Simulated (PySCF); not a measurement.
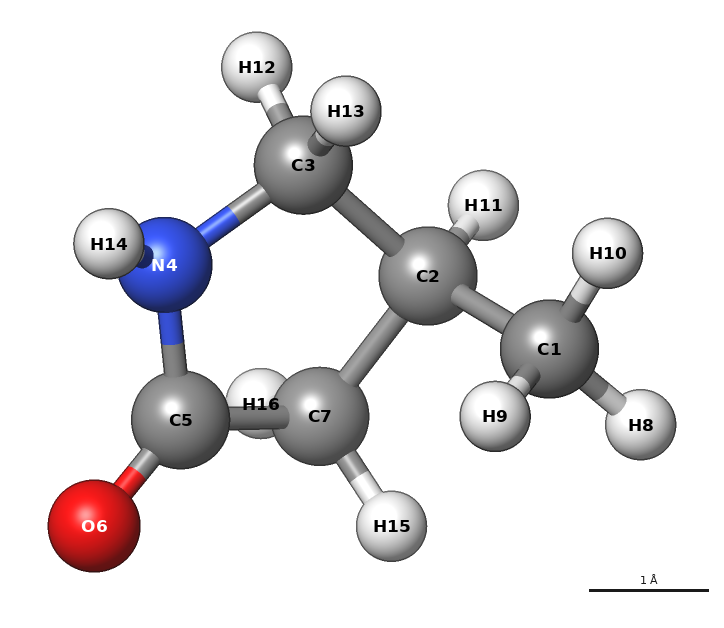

The atoms are numbered. Geometry: a distorted geometry made from a computed GFN2-xTB structure, not a minimum.

Give the bond lengths.

| bond | length (Å) | order |
| --- | --- | --- |
| C1–C2 | 1.551 | single |
| C1–H8 | 1.132 | single |
| C1–H9 | 1.111 | single |
| C1–H10 | 1.125 | single |
| C2–C3 | 1.571 | single |
| C2–C7 | 1.550 | single |
| C2–H11 | 1.062 | single |
| C3–N4 | 1.453 | single |
| C3–H12 | 1.117 | single |
| C3–H13 | 1.120 | single |
| N4–C5 | 1.369 | single |
| N4–H14 | 1.018 | single |
| C5–O6 | 1.195 | double |
| C5–C7 | 1.503 | single |
| C7–H15 | 1.110 | single |
| C7–H16 | 1.116 | single |

The PBE0/pcSseg-1 NMR shielding run behind this (16 atoms in its input) took 20 s of wall time on one thread of Arm Neoverse V1, with a peak memory of 0.74 GiB. The host was shared with other jobs.
